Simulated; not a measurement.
# SnSe and SnTe: how the bands change down the column

SnSe and SnTe in single layers of one structure, both computed with PBE. They differ in one element alone, Se and Te, which stand in one column of the periodic table. Each panel has its zero at its own valence-band top.

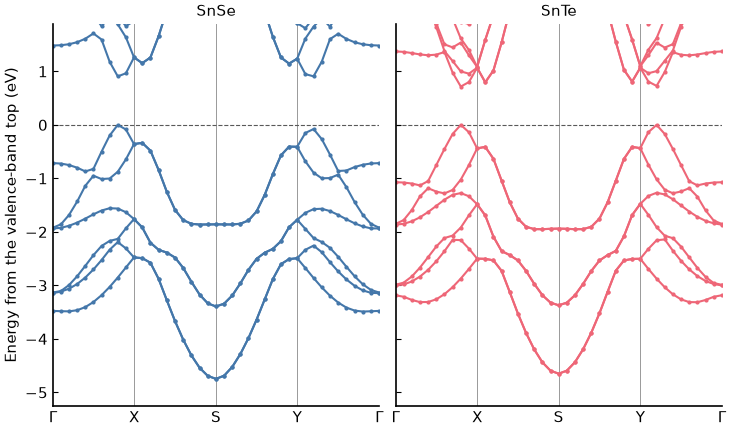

| compound | a (Å) | gap on the path (eV) | kind | valence top | conduction bottom |
| --- | --- | --- | --- | --- | --- |
| SnSe | 4.35 | 0.91 | direct | between X and Γ (about 20 % of the way from X) | between X and Γ (about 20 % of the way from X) |
| SnTe | 4.56 | 0.72 | direct | between X and Γ (about 20 % of the way from X) | between X and Γ (about 20 % of the way from X) |

From SnSe to SnTe the gap falls, from 0.91 to 0.72 eV. Both gaps are direct on this path. Spin–orbit coupling is left out, which matters most for the heaviest of them.

What the underlying runs cost (SCF and bands, PBE, 4 atoms, cutoff 420 eV), all on 1 × NVIDIA H100 80GB HBM3 (shared by up to 6 runs) with 3 threads of AMD EPYC 7R13 (Zen 3), shared host:

| formula | k-mesh | wall time |
| --- | --- | --- |
| SnSe | 6×6×1 | 12 s |
| SnTe | 4×4×1 | 15 s |
